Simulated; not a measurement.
# H-SiSi-Cl chair bilayer, AA: gap against applied field, fitted and tested on a withheld row

System: H-SiSi-Cl chair bilayer, AA, 2 Cl, 4 Si and 2 H in the cell. Cell as run: a = 3.871, b = 3.871, c = 28.795 Å, angles 90.0, 90.0, 120.0°, 8 atoms. From the study “H-SiSi-Cl chair bilayer (AA) in a perpendicular field”.

Method: plane-wave DFT, r2SCAN-D4, built-in PAW; response to a field along the normal, atoms held. The program's warnings: vacuum below Fermi and xc potential rough in thin density. Semilocal functionals give gaps that are too small, and excitons are not included.

The smaller of the gaps on the path and on the k-mesh, counted as 0 under 0.03 eV.

Computed values, one withheld:

```tsv
applied field (V/Å)	gap (eV)
-0.3	0.336
-0.1	0.702
0	?
0.1	1.106
0.5	1.920
```

Q: Choose a law, fit it, and give the withheld gap (applied field = 0 V/Å).

**Law.** A field shifts band edges to first order where they sit on different layers and to second order through mixing, so the gap is fitted as a parabola in the field. In symbols, E_g = c0 + c1 F + c2 F², with gap in eV.

**Fit.** Least squares on 4 rows gives c0 = 0.9033, c1 = 1.95127 and c2 = 0.16818.

```tsv
applied field (V/Å)	computed	fit	computed − fit
-0.3	0.336	0.3331	0.0029
-0.1	0.702	0.7099	-0.0079
0.1	1.106	1.1001	0.0059
0.5	1.920	1.9210	-0.0010
```

The linear term is 1.95 eV per V/Å and the quadratic one 0.168 eV per (V/Å)².

**Prediction.** At applied field = 0 V/Å the law predicts 0.9033 eV. The computed value is 0.904 eV, within one unit of its last digit of the prediction. The row lies between fitted rows, so this is an interpolation.

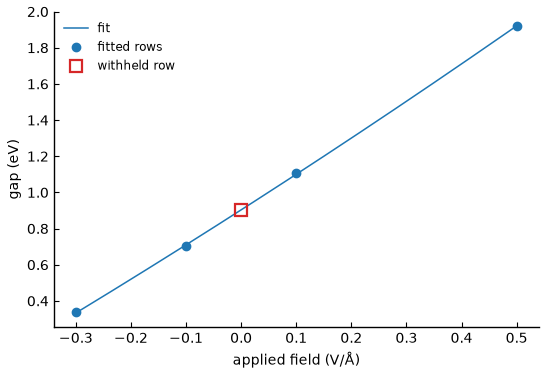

The rows, the fitted law and the withheld row.

Measured cost of this study's runs, whether or not they are used above (r2SCAN-D4, Si2HCl, 8 atoms, k-mesh 18×18×1, cutoff 500 eV), all on 4 threads of Arm Neoverse V1, shared host:

| run | runs | wall time |
| --- | --- | --- |
| SCF, bands and DOS | 2 | 73 to 76 s each |
| SCF and bands | 3 | 45 to 47 s each |

[Logs are printed without paths, hosts, clocks, repeated set-up lines and the standing remarks that a program may print on its own settings, such as how far it seeks lower states.]

[Hosts, paths, dates, database ids (printed as entryN), source tags and the programs' standing remarks are cut or masked in the printed files.]

[Maps of the electrostatic potential energy from the program leave out the sawtooth potential of an applied field or a dipole correction, so their vacuum need not be flat; planar profiles and work functions include it.]
